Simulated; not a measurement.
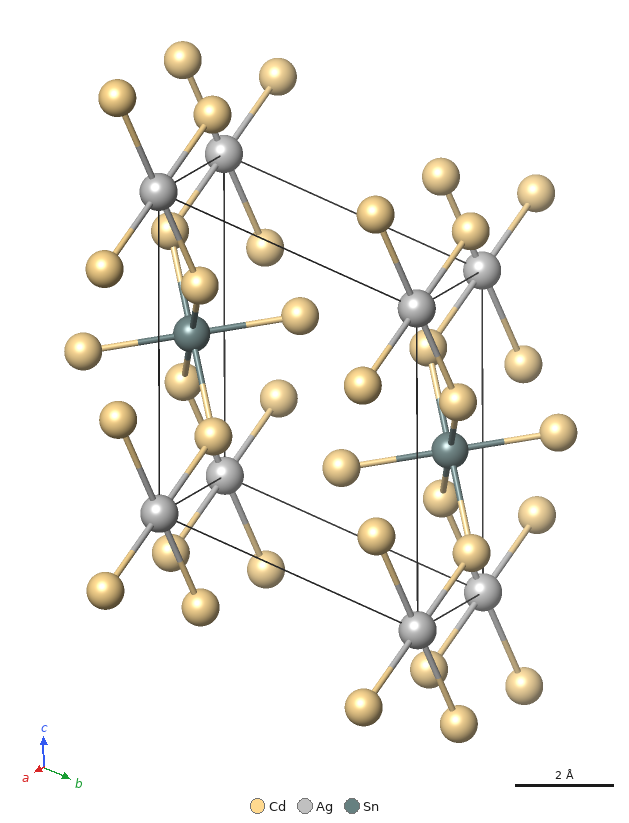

The image is a ball-and-stick drawing of a crystal, viewed slightly off an axis. The frame is the simulation cell; atoms at its boundary are shown with their periodic copies. Outside the box, the atoms bonded to those within are drawn.

```xyz
8
Lattice="6.1791 0.0000 0.0000 -3.0029 5.4668 0.0000 0.0817 -3.2602 5.8382" Properties=species:S:1:pos:R:3 pbc="T T T"
Cd   -0.9537    2.2652    4.3010
Cd    4.2116   -0.0586    1.5372
Cd    2.2960    0.0471    4.2222
Cd    0.9619    2.1595    1.6160
Cd    5.0282   -1.7252    4.3062
Cd   -1.7703    3.9318    1.5319
Ag    0.0000    0.0000    0.0000
Sn    3.1304   -1.6301    2.9191
```

Results below were computed with an electronic-structure code, DFT, PAW plane waves, PBE; the settings were 420 eV cutoff, Brillouin-zone sampling on a 4×4×3 mesh, Fermi-Dirac smearing of 0.1 eV, no spin polarisation. The pressure of the cell is 25 GPa.

**How are the electrons shared out in a Bader analysis?**

Cd +0.06 e; Ag -0.54 e; Sn +0.17 e.

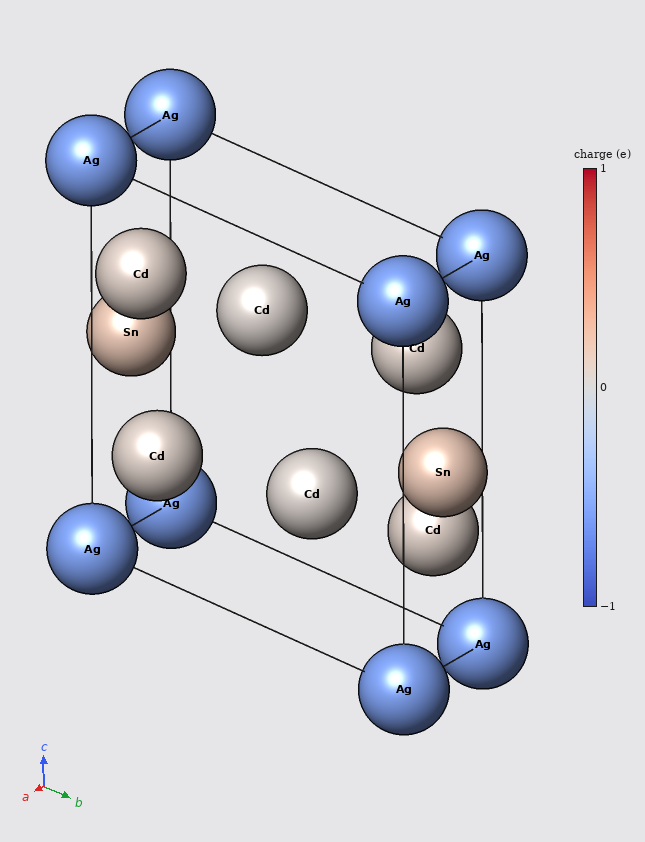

The atoms coloured by those charges.

The picture shows a generated cell, made by putting these elements into a known structure type (the compound may or may not exist in this form); the geometry isn't optimised. It went into a calculation with the program.

At this level of theory the cell isn't at rest (compressed, at 25 GPa and force components up to 5.3 eV/Å), so its distances can differ from those at equilibrium, the more so the softer the solid.

Run time: the run behind this (8 atoms in its input) took 73 s of wall time on one thread (processor not recorded). The program was a development build.
